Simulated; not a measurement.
# MnBr2: a trial structure relaxed

Aim: relax a trial structure of MnBr2 and see where it ends.

Computed with an electronic-structure code (DFT PBE, scalar-relativistic, plane waves, PAW, unless a step's input says otherwise).

### 1 The system as given

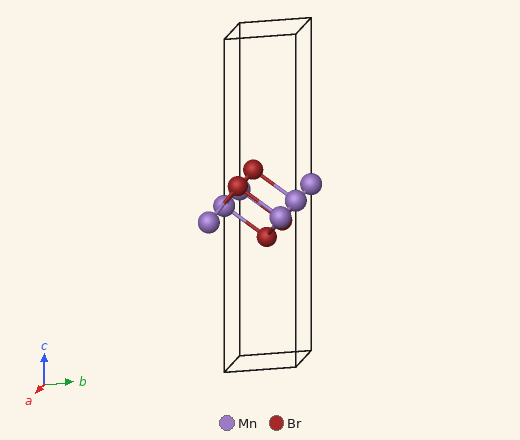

Start, viewed slightly off an axis; manganese light purple, bromine red. 2×1×1 cells are drawn. Atoms on the faces are drawn again on the opposite ones.

Structure file:

```
CELL_PARAMETERS angstrom
3.97289 0.00000 0.00000
-1.98644 3.44062 0.00000
0.00000 0.00000 18.00000
ATOMIC_POSITIONS crystal
Mn 0.00000 0.00000 0.50000
Br 0.33333 0.66667 0.41283
Br 0.66667 0.33333 0.58717
```

Recipe of the guess: species swapped into a sheet modelled on a layer of MnCl2, with Br on the Cl sites. Lengths come from tabulated atomic sizes and are only a guess.

Only a and b are periodic; c spans vacuum, so the box's volume, pressure and space group aren't properties of the sheet.

### 2 The guess as it stands, on a coarse mesh

input.yaml

```yaml
crystal:
  lattice:
    - [3.97288546, 0.0, 0.0]
    - [-1.98644273, 3.44062012, 0.0]
    - [0.0, 0.0, 18.0]
  atoms:
    - { symbol: Mn, position: [0.0, 0.0, 0.5], spin: 4.0 }
    - { symbol: Br, position: [0.33333333, 0.66666667, 0.41282547] }
    - { symbol: Br, position: [0.66666667, 0.33333333, 0.58717453] }
  periodic: [true, true, false]
basis:
  ecutwfc: 420
kpoints:
  mp_grid: { grid: [6, 6, 1] }
hamiltonian:
  xc: pbe
scf:
  occupations: { method: gaussian, width: 0.1 }
  lower_state_search: "off"
output:
  forces: true
  stress: true
  eigenvalues: true
  populations: true
magnetization:
  spin_polarized: true
```

Launch:

```
$ dft run input.yaml --threads 1 --pin off --max-ram 2560MiB --backend cpu --events-out ev --progress --plain --runs-dir out
```

What it wrote, cut to the lines that bear on the results:

```text
[...]
SCF converged after 9 iterations
Magnetization: 5.0000 μB (17.0000 up, 12.0000 down)
Absolute magnetization: 5.0004 μB (∫|ρ↑−ρ↓|, with the PAW one-centre terms)
Spin contamination: 0.0087 ħ² per cell (⟨S²⟩ above its minimum at these occupations)
Per-site moments (μB) at R_I (Å): [(4.5023505194526985, 1.1463848289960383), (0.09523693624539953, 1.1463848289960386), (0.09523693624539926, 1.1463848289960383)]
Free energy (F): -9467.510329 eV
[...]
E sigma→0 (E₀):  -9467.510329 eV
Fermi energy:    -5.437667 eV
[...]
--- Forces (eV/Å), atoms counted from 1 ---
  atom   1  Mn     0.00000000     0.00000000     0.00000000
  atom   2  Br     0.00000000     0.00000000     0.48143664
  atom   3  Br     0.00000000    -0.00000000    -0.48143664
[...]
--- 2D stress c σ (N/m, compression-positive) ---
       -1.725740       0.000000       0.000000
        0.000000      -1.725740       0.000000
        0.000000       0.000000       0.000000
  P = ½ c Tr σ = -1.7257 N/m
--- Band table (eV; the first three rows and the last of 14) ---
[... band rows left out ...]
[...]
  ° read free of the cell's end (the report's vacuum.weakly_bound_levels)
--- Löwdin populations: 3 sites ---
  site symbol       q [e]    m [muB]
     0     Mn     13.9191     4.6920
     1     Br      7.4640     0.1415
     2     Br      7.4640     0.1415
  spilling = 0.005274 (of n_electrons = 29.000000)
```

Wall time 21 s (1 thread of Arm Neoverse N1, shared host); peak memory 0.61 GiB.

Per atom:

| atom | moment in the atom's sphere (μB) | Löwdin electrons |
| --- | --- | --- |
| Mn1 | 4.50 | 13.92 |
| Br2 | 0.10 | 7.46 |
| Br3 | 0.10 | 7.46 |

The Löwdin counts miss 0.15 of the 29 electrons, which the atomic orbitals do not span, so they are no charges.

The probe gives largest force 0.48 eV/Å, gap on this mesh 1.81 eV. A guess like this is first relaxed loosely on the coarse mesh.

### 3 Rough relaxation on the coarse mesh

Changes to input.yaml since step 2:

```diff
@@ -26 +26,6 @@
   spin_polarized: true
+relax:
+  adjacent_minimum: "off"
+  f_tol: 0.04
+  max_steps: 70
+  cell: { stress_2d_tol: 0.16 }
```

Launch:

```
$ dft run input.yaml --threads 1 --pin off --max-ram 2560MiB --backend cpu --events-out ev --progress --plain --runs-dir out
```

What it wrote:

```text
Warning: crystal.periodic: the lattice vector that does not repeat stood 0.000° off the slab's normal, 18.000 Å along it as the deck builds it. The run solves the slab on a vector along the normal, 30.077 Å long, with every atom where it was (on the deck's vector they left 14.86 Å outside them, and the widest stretch free of ions among them is 1.57 Å). A fractional position that the run reports is one of the run's cell, which starts as this one, and not of the deck's: it goes into a deck with that cell's vectors. The slab on that cell runs as it stands in a deck that lists each atom with its symbol and moment, types crystal.periodic and leaves out crystal.checkpoint, crystal.saddle_side, crystal.structure_sha256, crystal.space_group, crystal.setting, crystal.reduce_to_primitive, crystal.supercell, crystal.defects and each atom's wyckoff. Where those keys changed the vectors of the plane, lay the indices of each lattice_plane and lattice_line anew on these rows. Along the normal they count this vector already. An outside_sphere can name other atoms there (type this run's as sites). In the order of the run's atom list the slab is: crystal.lattice: [[3.97288546, 0.0, 0.0], [-1.98644273, 3.44062012, 0.0], [0.0, -0.0, 30.07656616]]; position: [0.0, 0.0, 0.2992362875509855]; position: [0.33333333000000004, 0.6666666700000001, 0.2470647220985815]; position: [0.6666666700000001, 0.33333333000000004, 0.35140785300338956];
Warning: the atoms were moved onto the symmetric positions of the space group found under crystal.symmetry.tolerance 1.0e-5 (fractional; no operation is sought that the atoms, as they stand in a round, miss by more than twice it, and no atom is moved by as much as it), and the run uses the moved positions. Before a round's move an operation carried an atom to 3.97e-8 Å from where it should land, the largest such distance. Atom 1 (counting from 0) moved farthest, by 2.29e-8 Å; the longest move in fractions of the cell, of whichever atom, is 4.7e-4 of the tolerance, in 1 round. To run the atoms as typed, lower crystal.symmetry.tolerance until the operations that they miss are no longer found, or set crystal.symmetry.detect: false (a key that needs symmetry detection or time reversal refuses this as the deck is read). The cell that the run holds for the slab and the positions used, fractions of it, in the order of the run's atom list, to be typed as slab_cell_height_set says: crystal.lattice: [[3.972885682461249, 0.0, 0.0], [-1.9864428412306245, 3.4406199273429183, 0.0], [0.0, 0.0, 30.07656616]]; position: [0.0, 0.0, 0.2992362875509855]; position: [0.33333333333333337, 0.6666666666666667, 0.2470647220985815]; position: [0.6666666666666667, 0.33333333333333337, 0.35140785300338956]; The lattice was moved too: crystal.lattice misses the space group found at crystal.symmetry.tolerance 1.0e-5 in a digit that the deck types, which is why this is a warning: making the lattice exact moves one of its numbers by a whole unit of that number's last typed decimal, or more. The operation that it misses by the most changes a squared length by the fraction 1.94e-7. The run uses the lattice that is a stretch of the typed one, with no rotation, onto the one that keeps every operation to a double's rounding (on a very oblique basis the stretch itself rounds by more); the deck's lattice vector that moved farthest moved by 2.22e-7 Å. To run the lattice as typed, set crystal.symmetry.tolerance under 1.93e-7, the least fraction by which an operation that the lattice misses changes a squared length (the same key also sets how far an atom may lie from its image, so lowering it can lose operations that the atoms keep only within it), or set crystal.symmetry.detect: false, as for the atoms. crystal.lattice made exact, in Å and degrees: [[3.972885682461249, 0.0, 0.0], [-1.9864428412306245, 3.4406199273429183, 0.0], [0.0, 0.0, 30.07656616]]. It is of the cell that the run set for the slab: pasted over the deck's crystal.lattice together with the atoms' positions on it (this notice's atoms.positions_frac where the atoms moved, else slab_cell_height_set's deck.positions_frac) it runs the same cell (given as lengths and angles, that cell in the form's own orientation, a rigid turn of the misfit's size from the one run here, for which a checkpoint.post_process_only pass over this run's state can be refused: where this run relaxes nothing, give such a pass this deck's own crystal.lattice, as typed; behind a relaxation, as crystal.lattice, the state's own cell, identity.cell in its checkpoint.json), and a matrix so pasted ends this notice, except on a very skew basis of the lattice, where the rounding of the pasted numbers themselves can read as a misfit: the cell is then moved again, and that move is told again. The lattice as run is in this notice's lattice.as_run_ang field (Run.prep()["deck_notices"] in Python, the deck_notice line of an events file, deck_notices of dft run --dry-run=json, or deck_notices in record.json in the deck's checkpoint.write directory).
Warning: RAYON_NUM_THREADS=1 ignored (pool sized by the plan → 1); use --threads N
crystal.periodic: the lattice vector that does not repeat stood 0.000° off the slab's normal, 18.000 Å along it as the deck builds it. The run solves the slab on a vector along the normal, 30.077 Å long, with every atom where it was (on the deck's vector they left 14.86 Å outside them, and the widest stretch free of ions among them is 1.57 Å). A fractional position that the run reports is one of the run's cell, which starts as this one, and not of the deck's: it goes into a deck with that cell's vectors. The slab on that cell runs as it stands in a deck that lists each atom with its symbol and moment, types crystal.periodic and leaves out crystal.checkpoint, crystal.saddle_side, crystal.structure_sha256, crystal.space_group, crystal.setting, crystal.reduce_to_primitive, crystal.supercell, crystal.defects and each atom's wyckoff. Where those keys changed the vectors of the plane, lay the indices of each lattice_plane and lattice_line anew on these rows. Along the normal they count this vector already. An outside_sphere can name other atoms there (type this run's as sites). In the order of the run's atom list the slab is: crystal.lattice: [[3.97288546, 0.0, 0.0], [-1.98644273, 3.44062012, 0.0], [0.0, -0.0, 30.07656616]]; position: [0.0, 0.0, 0.2992362875509855]; position: [0.33333333000000004, 0.6666666700000001, 0.2470647220985815]; position: [0.6666666700000001, 0.33333333000000004, 0.35140785300338956];
Engine: dft, aarch64-unknown-linux-gnu
Pseudopotentials: kind: paw
Pseudopotential: Mn, paw, valence charge 15, recommended cutoff 420 eV (normal), Mn.paw
Pseudopotential: Br, paw, valence charge 7, recommended cutoff 420 eV (normal), Br.paw
Functional definition: PBE
  parameter kappa = 0.804
  parameter beta = 0.06672455060314922
  exchange = pbe_x(kappa = kappa, mu = beta*pi^2/3)
  correlation = pbe_c(beta = beta)
Crystal: 3 atoms, lattice volume = 411.122 Å³
Basis set: ecut = 420 eV, 8117 PW (Γ), exchange–correlation on 54×54×432 points (8 copies of the dense FFT grid, shifted against one another)
Bands: 21, of which v1, the nominal top of the filled ones, is band 15 counted from 1 (14 counted from 0)
Symmetry: 12 space group operations
Space group: P-3m1 (ITA 164), of the structure as read, at distance tolerance 7.4e-5 Å
Magnetic group: BNS 164.85 (UNI 1315), of the structure as read, at distance tolerance 7.4e-5 Å
k-points: 7 of 36
Non-local potential: Mn, projectors of the file, l = 0: 3, l = 1: 2, l = 2: 3, l = 3: 1
Non-local potential: Br, projectors of the file, l = 0: 2, l = 1: 2, l = 2: 2
PAW form: soft (Blöchl's): semilocal exchange-correlation on the pseudo side does not see the compensation charge
PAW one-centre angular grid: Mn, 590 points (default); XC on 64 Gauss nodes
PAW one-centre angular grid: Br, 110 points (default); XC on 64 Gauss nodes
Initial density: superposition of atomic densities (neutral atoms: chi_scale 0, normalization atom)
Starting moments: Σ|m| = 4 μB on 1 of 3 sites
Initial wavefunctions: pseudopotential atomic-orbital guess
Functional: x = pbe(κ = 0.804, μ = 0.2195149727645171), c = pbe(β = 0.06672455060314922)
iter 1 solved again at ethr=1.97e-3 eV; its pass at ethr=3.10e-3 eV (dr2=5.70e-1 eV) is discarded
SCF iter   1: F=—  HF=-9467.404778 eV  |F-HF|=—  |Δ(HF+E_count)|=         —  Δρ=2.19e-2 (↑2.19e-2 ↓1.19e-2)  dr2=5.53e-1  dr2_m=9.96e-1  M=5.000 μB ∫|m|=5.001 μB  β_m=0.30  ethr=1.97e-3  ⟨swp⟩=1.0  Hψ=2740  notcnv=0
Mixer restart at iter 1: flushing history
preconditioner: auto → none  [insulator: Δε(μ)=1.212 eV  Ē_g=9.167 eV  σ=0.100 eV  W_gap=1.00  n_scr=16 (ndim 8)  ℏωp=8.4 eV  f_vac=0.766  D(μ)=0.00/eV (n_scr^D=0)  ε∞_Penn≈1.8]
spin-set hold released at iteration 1 (the charge has settled, or the pull on large starting moments outlasts its swing): the magnetisation degrees of freedom join the quasi-Newton model from the next iteration; the mixer history was flushed
SCF iter   2: F=—  HF=-9467.399806 eV  |F-HF|=—  |Δ(HF+E_count)|=   4.97e-3  Δρ=1.27e-2 (↑1.27e-2 ↓1.02e-2)  dr2=1.44e-1  dr2_m=4.64e-1  M=5.000 μB ∫|m|=5.001 μB  β_m=0.53  ethr=1.91e-3  ⟨swp⟩=3.4  Hψ=560  notcnv=0
SCF iter   3: F=—  HF=-9467.584224 eV  |F-HF|=—  |Δ(HF+E_count)|=   1.84e-1  Δρ=6.61e-3 (↑6.61e-3 ↓2.63e-3)  dr2=3.87e-1  dr2_m=2.60e-2  M=5.000 μB ∫|m|=5.001 μB  β_m=0.43  ethr=4.97e-4  ⟨swp⟩=3.1  Hψ=663  notcnv=0
SCF iter   4: F=—  HF=-9467.511099 eV  |F-HF|=—  |Δ(HF+E_count)|=   7.31e-2  Δρ=1.44e-3 (↑5.55e-4 ↓1.44e-3)  dr2=8.88e-3  dr2_m=3.12e-3  M=5.000 μB ∫|m|=5.001 μB  β_m=0.45  ethr=4.97e-4  ⟨swp⟩=4.1  Hψ=744  notcnv=0
SCF iter   5: F=—  HF=-9467.510156 eV  |F-HF|=—  |Δ(HF+E_count)|=   9.42e-4  Δρ=2.45e-4 (↑1.44e-4 ↓2.45e-4)  dr2=9.60e-5  dr2_m=1.23e-4  M=5.000 μB ∫|m|=5.001 μB  β_m=0.44  ethr=3.06e-5  ⟨swp⟩=2.6  Hψ=603  notcnv=0  defer=1
SCF iter   6: F=—  HF=-9467.510314 eV  |F-HF|=—  |Δ(HF+E_count)|=   1.57e-4  Δρ=7.29e-5 (↑7.29e-5 ↓7.14e-5)  dr2=1.08e-5  dr2_m=1.49e-5  M=5.000 μB ∫|m|=5.001 μB  β_m=0.69  ethr=3.31e-7  ⟨swp⟩=3.1  Hψ=562  notcnv=0  defer=1
SCF iter   7: F=—  HF=-9467.510329 eV  |F-HF|=—  |Δ(HF+E_count)|=   1.59e-5  Δρ=4.22e-5 (↑4.22e-5 ↓1.20e-5)  dr2=4.73e-6  dr2_m=2.16e-6  M=5.000 μB ∫|m|=5.001 μB  β_m=0.65  ethr=3.73e-8  ⟨swp⟩=3.1  Hψ=552  notcnv=0  defer=1
SCF iter   8: F=—  HF=-9467.510329 eV  |F-HF|=—  |Δ(HF+E_count)|=   7.66e-7  Δρ=9.02e-6 (↑9.02e-6 ↓3.87e-6)  dr2=2.07e-7  dr2_m=1.10e-7  M=5.000 μB ∫|m|=5.001 μB  β_m=0.83  ethr=1.63e-8  ⟨swp⟩=2.5  Hψ=455  notcnv=0  defer=1
SCF iter   9: F=-9467.510329 eV  HF=-9467.510329 eV  |F-HF|=1.71e-9  |Δ(HF+E_count)|=   1.72e-8  Δρ=5.94e-7 (↑5.94e-7 ↓5.16e-7)  dr2=2.78e-9  dr2_m=6.71e-10  M=5.000 μB ∫|m|=5.001 μB  ethr=3.45e-10  ⟨swp⟩=11.6  Hψ=1760  notcnv=0
SCF 1 converged in 9 iterations: F = -9467.510329 eV  dr2 = 2.78e-9
relax step   1: F+E_penalty+E_count = -9467.51032866 eV  Δ(F+E_penalty+E_count) = +0.000e0 eV  max|allowed force component| = 4.814e-1 eV/Å  Δτ_max = 0.0000 Å  P = -1.726 N/m  Ω = 411.122 Å³  fix = [c, alpha, beta]  reactions: c +0.000 N/m  (9 SCF iters, dr2 threshold 1.00e-7 eV, accepted)
[... 14 lines left out ...]
relax step   2: F+E_penalty+E_count = -9467.54095487 eV  Δ(F+E_penalty+E_count) = -3.063e-2 eV  max|allowed force component| = 3.687e-1 eV/Å  Δτ_max = 0.1546 Å  P = +0.114 N/m  Ω = 407.244 Å³  energy of the carried Pulay correction = +1.197e-4 eV  fix = [c, alpha, beta]  reactions: c +0.000 N/m  (6 SCF iters, dr2 threshold 3.00e-7 eV, accepted)
[... 11 lines left out ...]
relax step   3: F+E_penalty+E_count = -9467.56948724 eV  Δ(F+E_penalty+E_count) = -2.853e-2 eV  max|allowed force component| = 1.694e-2 eV/Å  Δτ_max = 0.0768 Å  P = -0.513 N/m  Ω = 403.176 Å³  energy of the carried Pulay correction = +2.465e-4 eV  fix = [c, alpha, beta]  reactions: c -0.000 N/m  (6 SCF iters, dr2 threshold 3.00e-7 eV, accepted)
[... 12 lines left out ...]
relax step   4: F+E_penalty+E_count = -9467.57319742 eV  Δ(F+E_penalty+E_count) = -3.710e-3 eV  max|allowed force component| = 1.854e-2 eV/Å  Δτ_max = 0.0101 Å  P = -0.294 N/m  Ω = 398.504 Å³  energy of the carried Pulay correction = +3.936e-4 eV  fix = [c, alpha, beta]  reactions: c -0.000 N/m  (6 SCF iters, dr2 threshold 3.00e-7 eV, accepted)
[... 11 lines left out ...]
relax step   5: F+E_penalty+E_count = -9467.57478343 eV  Δ(F+E_penalty+E_count) = -1.586e-3 eV  max|allowed force component| = 2.185e-3 eV/Å  Δτ_max = 0.0087 Å  P = +0.018 N/m  Ω = 393.020 Å³  energy of the carried Pulay correction = +5.686e-4 eV  fix = [c, alpha, beta]  reactions: c +0.000 N/m  (6 SCF iters, dr2 threshold 1.25e-7 eV, accepted)
[... 12 lines left out ...]
relax step   6: F+E_penalty+E_count = -9467.57415935 eV  Δ(F+E_penalty+E_count) = +6.241e-4 eV  max|allowed force component| = 2.117e-3 eV/Å  Δτ_max = 0.0000 Å  P = +0.020 N/m  Ω = 393.020 Å³  fix = [c, alpha, beta]  reactions: c +0.000 N/m  stress off target by 2.02e-2 N/m on what of the cell is left free  SCF on the basis re-selected at this cell (its energy is not comparable with the rows above)  (7 SCF iters)
basis re-selected at this cell: Δ(F+E_penalty+E_count) = +6.241e-4 eV, ΔP = +0.003 N/m vs the last step (what re-selecting the basis moved, of the pressure what is left beyond the Pulay correction that the steps carried, after the strain that the cell walked since its last selection, with what the two solves' SCF thresholds leave and, on support functions, any second-order correction that the steps lacked; it is no measure of the basis error at this ecutwfc). This SCF's stress stands 2.02e-2 N/m from its target on what of the cell is left free (relax.cell.stress_2d_tol is 1.60e-1 N/m) and its largest allowed force component is 2.12e-3 eV/Å (relax.f_tol is 4.00e-2 eV/Å): within both
SCF converged after 7 iterations
Magnetization: 5.0000 μB (17.0000 up, 12.0000 down)
Absolute magnetization: 5.0002 μB (∫|ρ↑−ρ↓|, with the PAW one-centre terms)
Spin contamination: 0.0079 ħ² per cell (⟨S²⟩ above its minimum at these occupations)
Per-site moments (μB) at R_I (Å): [(4.436898710666088, 1.1152965677092577), (0.10626677659644981, 1.115296567709259), (0.10626677659644894, 1.1152965677092577)]
Free energy (F): -9467.574159 eV
Harris-Foulkes:  -9467.574159 eV  (|F-HF|=2.18e-11)
Internal energy: -9467.574159 eV  (E = F + TS)
E sigma→0 (E₀):  -9467.574159 eV
Fermi energy:    -5.223816 eV
--- Per-component energies (eV) ---
  E_band       = -717.287991
  E_kinetic    = 563.996900
  E_local      = -39024.430715  (includes V_loc(G=0)·N_el)
  E_nonlocal   = 394.901450
  E_hartree    = 19014.876644
  E_xc         = -638.355735
  E_vxc        = -346.835861  (∫ρ·V_xc dr)
  E_paw        = -5801.794276  (= ΣΔE_a)
  E_vpaw       = -334.673071  (= ΣTr[D̂ρ^β])
  E_aug_tail   = -0.000010  (compensation charges beyond the density's cutoff)
  E_ewald      = 16023.231584
  E_smearing   = -0.000000  (= −TS)
  E_closure    = 0.000000  (closes the sum)
  Σ components = -9467.574159   (vs F -9467.574159, Δ=0.00e0)
--- Forces (eV/Å), atoms counted from 1 ---
  atom   1  Mn     0.00000000     0.00000000     0.00000000
  atom   2  Br     0.00000000    -0.00000000     0.00211706
  atom   3  Br    -0.00000000     0.00000000    -0.00211706
  max |Σ_I F_I| component: 3.70e-17 eV/Å
--- 2D stress c σ (N/m, compression-positive) ---
        0.020194       0.000000       0.000000
        0.000000       0.020194       0.000000
        0.000000       0.000000       0.000000
  P = ½ c Tr σ = 0.0202 N/m
--- Band table (eV; the first three rows and the last of 14) ---
  k-point 0 ↑: bands = ["-87.0938", "-55.8534", "-55.8443", "-55.8443", "-20.9954", "-20.4881", "-10.5680", "-9.5626", "-9.5626", "-8.2545", "-8.2545", "-7.9136", "-7.8936", "-7.4932", "-7.4932", "-6.0172", "-6.0172", "-2.7911", "-1.4302 (-1.4302°)", "-0.3511", "-0.1564"]
  k-point 1 ↑: bands = ["-87.0938", "-55.8533", "-55.8450", "-55.8445", "-20.8778", "-20.4434", "-10.4077", "-9.7905", "-9.5113", "-8.8513", "-8.4582", "-8.1297", "-7.7782", "-7.5068", "-7.4833", "-6.5281", "-6.1120", "-1.9674", "-0.6107 (-0.6108°)", "-0.0197", "0.0636"]
  k-point 2 ↑: bands = ["-87.0937", "-55.8531", "-55.8465", "-55.8449", "-20.6122", "-20.3650", "-10.5426", "-10.0417", "-9.4548", "-9.4464", "-8.6140", "-8.3333", "-8.1821", "-7.7577", "-7.6810", "-6.4714", "-6.1556", "-1.6787", "-0.6132", "0.7431", "0.9624"]
  k-point 6 ↓: bands = ["-82.2388", "-51.0853", "-51.0853", "-51.0840", "-20.2284", "-20.2284", "-9.9438", "-9.5935", "-9.5935", "-8.8693", "-8.2722", "-8.2722", "-3.9169", "-3.7430", "-3.7430", "-3.1905", "-3.1905", "0.0048", "1.3878", "1.3878", "2.6854"]
  ° read free of the cell's end (the report's vacuum.weakly_bound_levels)
--- Relaxed structure (5 steps of the walk, 5 accepted, 1 SCFs on fresh bases) ---
  F+E_penalty+E_count = -9467.57415935 eV   max|allowed force component| = 2.117e-3 eV/Å   (the final SCF, on the basis selected at the relaxed cell)
  cell:  # Å, volume = 393.0202 Å³
    - [3.88443622792838, 2.744047425952241e-33, -3.7543426353592274e-129]
    - [-1.94221811396419, 3.364020452766577, -7.377459364669384e-129]
    - [-2.842209509278825e-128, -8.090039524330562e-128, 30.07656616]
  atoms:
    - { symbol: Mn, position: [2.0183238461446816e-34, -6.763796637267946e-35, 0.2992362875509855] }
    - { symbol: Br, position: [0.3333333333333334, 0.6666666666666669, 0.24902508733687276] }
    - { symbol: Br, position: [0.6666666666666669, 0.3333333333333334, 0.34944748776509815] }
--- Löwdin populations: 3 sites ---
  site symbol       q [e]    m [muB]
     0     Mn     13.9485     4.6457
     1     Br      7.4475     0.1629
     2     Br      7.4475     0.1629
  spilling = 0.005396 (of n_electrons = 29.000000)
```

Run time: 100 s. Hardware: 1 thread of Arm Neoverse N1, shared host; peak memory 0.61 GiB.

The steps of the relaxation:

| step | energy from step 1 (eV/cell) | largest force component (eV/Å) | area (Å²) |
| --- | --- | --- | --- |
| 1 | 0.0000 | 0.4814 | 13.669 |
| 2 | -0.0306 | 0.3687 | 13.540 |
| 3 | -0.0592 | 0.0169 | 13.405 |
| 4 | -0.0629 | 0.0185 | 13.250 |
| 5 | -0.0645 | 0.0022 | 13.067 |
| 6 | -0.0638 | 0.0021 | 13.067 |

Step 1 is the start. The plane-wave basis is chosen anew at step 6, where the geometry repeats and the energy can jump. The program itself set the box along c to 30.1 Å, to cut off the images.

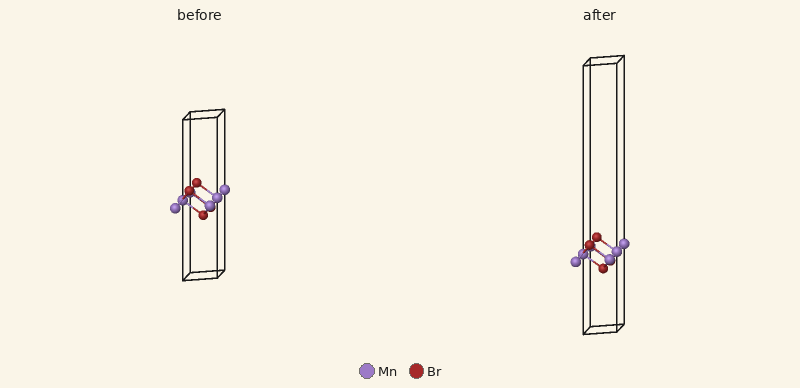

The sheet before (left) and after (right) the relaxation, at one scale.

|  | before | after |
| --- | --- | --- |
| a (Å) | 3.973 | 3.884 |
| b (Å) | 3.973 | 3.884 |
| γ (°) | 120.0 | 120.0 |
| area (Å²/atom) | 4.56 | 4.36 |
| thickness between outermost nuclei (Å) | 3.14 | 3.02 |
| shortest distance (Å) | 2.779 | 2.704 |
| layer group | p-3m1 (No. 72) | p-3m1 (No. 72) |

Per atom:

| atom | moment in the atom's sphere (μB) | Löwdin electrons |
| --- | --- | --- |
| Mn1 | 4.44 | 13.95 |
| Br2 | 0.11 | 7.45 |
| Br3 | 0.11 | 7.45 |

The Löwdin counts miss 0.16 of the 29 electrons, which the atomic orbitals do not span, so they are no charges.

(Continued in part 2 of 3.)
